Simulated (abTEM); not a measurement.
# Electron beams through CoHOF along [100]

CoHOF in the hexagonal space group P6₃mc, with a = 3.173 Å and c = 9.196 Å. A parallel beam of 200 keV electrons enters along [100]; the intensities behind ever thicker crystals come from a multislice simulation (abTEM), averaged over 3 snapshots of vibrating atoms. Each diffracted beam stands for itself alone; its equivalents by symmetry are as strong.

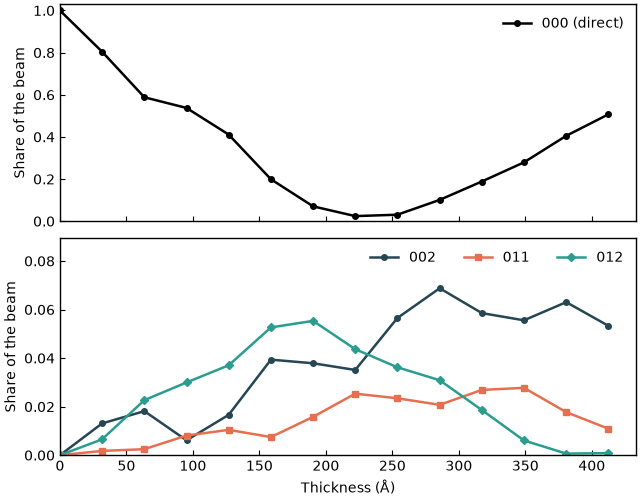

The direct beam falls to 2 % near 222 Å and is back at 51 % near 412 Å. This swing comes from repeated scattering: what leaves the direct beam returns to it further down. The strongest diffracted beam, 002, reaches 6.9 % at 286 Å. The points lie 32 Å apart, so quicker swings would not show. Whether CoHOF takes this structure at room conditions isn't tested here.

Cost of the run (abTEM, diffraction pattern, CoHOF): 2.6 min of wall time on 1 thread of Intel Xeon Platinum 8488C (Sapphire Rapids), shared host.
